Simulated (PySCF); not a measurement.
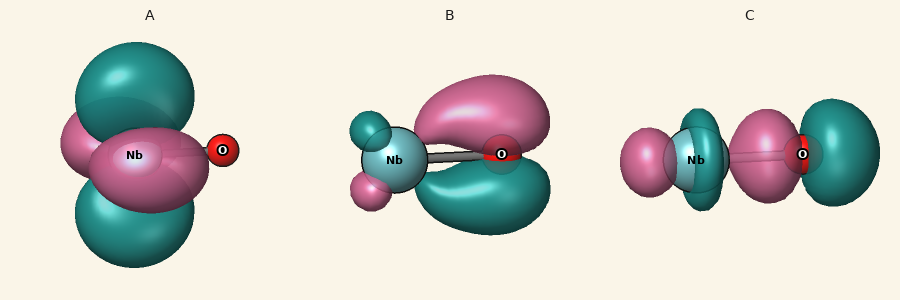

*NbO (quartet). Three frontier β-spin orbitals, each drawn at the value that holds 80 % of its norm (teal and pink are the two phases), in no order; of a degenerate pair one member is drawn.*

Core potentials replace the inner electrons of Nb.

Method: PySCF 2.14.0, PBE0/cc-pVDZ(-PP), non-relativistic Hamiltonian with scalar-relativistic core potentials where named, at a bond length of 1.689 Å.

> Name the orbitals and rank them from lowest to highest energy.

Orbital C: σ, occupied in this spin, −9.81 eV; mainly on O (75 %).
Orbital B: π, occupied in this spin, −9.75 eV; mainly on O (80 %).
Orbital A: δ, empty in this spin, −0.61 eV; almost wholly on Nb.
